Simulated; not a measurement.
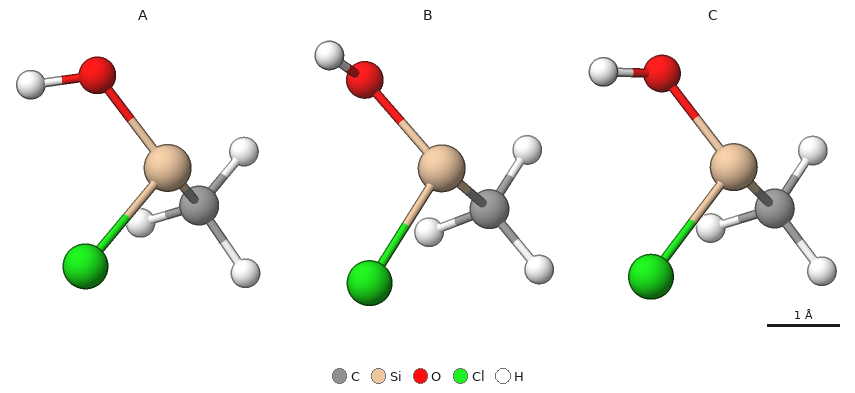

3 geometries from one relaxation of CH₄ClOSi (multiplicity 2) (coarse preliminary run), in shuffled order. The picture is a ball-and-stick view, seen from a free direction.

The start comes from a force field.

Method: UKS PBE-D4/def2-SVP. Set-up: force threshold 0.03 eV/Å; at most 200 steps.

**Order the frames from highest to lowest energy.**

A, C, B. They are steps 0, 5, 12, at +46.2 kJ/mol, +4.22 kJ/mol relative to the last. Over 10 accepted moves (12 points after the start) the energy falls by 46.2 kJ/mol. Largest force component: 2.7 eV/Å at the start, 0.028 eV/Å at the end. The line search rejected the trial steps at points 2, 7 of the run, counted from 0. The largest move after the best rigid fit is that of an H atom, 0.62 Å. By element the largest moves are H 0.62 Å, O 0.44 Å, Cl 0.24 Å, Si 0.16 Å, C 0.10 Å. Near-neighbour distances that change, for instance: C–Si 1.785 → 1.884 Å, Cl–Si 2.015 → 2.111 Å, O–Si 1.634 → 1.684 Å, C–H 1.153 → 1.107 Å. Among the angles between lasting bonds that change: O–Si–Cl 102.1° → 110.2°, Si–C–H 116.2° → 109.0°, C–Si–O 111.7° → 105.5°. Among other motions, groups turn about O–Si by about 85°.

The run behind this (8 atoms in its input) took 27 s of wall time on 2 threads (processor not recorded). Launch command: `dft run in.yaml --threads 2 --pin off --events-out ev --progress --plain --max-ram 32768MiB --backend cpu`. The program was a development build.
